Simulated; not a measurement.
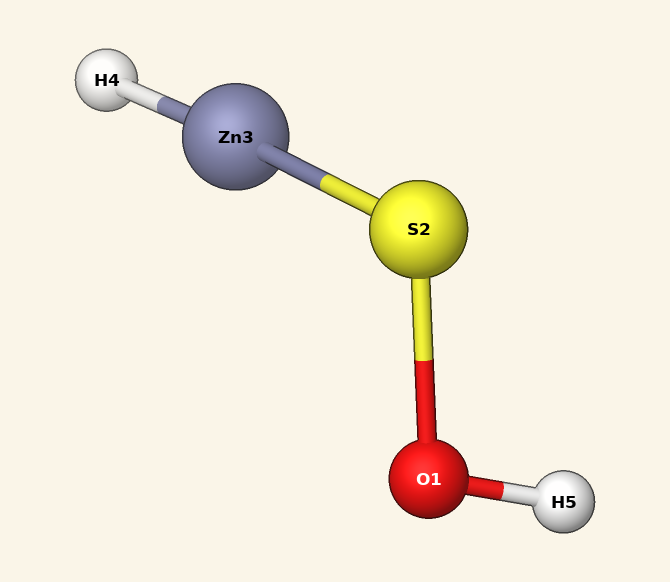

Numbered structure. The computed structure is the end point of a PBE0-D4/def2-TZVP optimisation. No frequency run is at hand to confirm it as a minimum.

Which atoms are bonded, and how long are the bonds?

| bond | length (Å) |
| --- | --- |
| O1–S2 | 1.697 |
| O1–H5 | 0.962 |
| S2–Zn3 | 2.192 |
| Zn3–H4 | 1.533 |

The PBE0-D4/def2-TZVP run behind this (5 atoms in its input) took 27 s of wall time on 2 threads of Arm Neoverse V1. The host was shared, and the program was a development build.
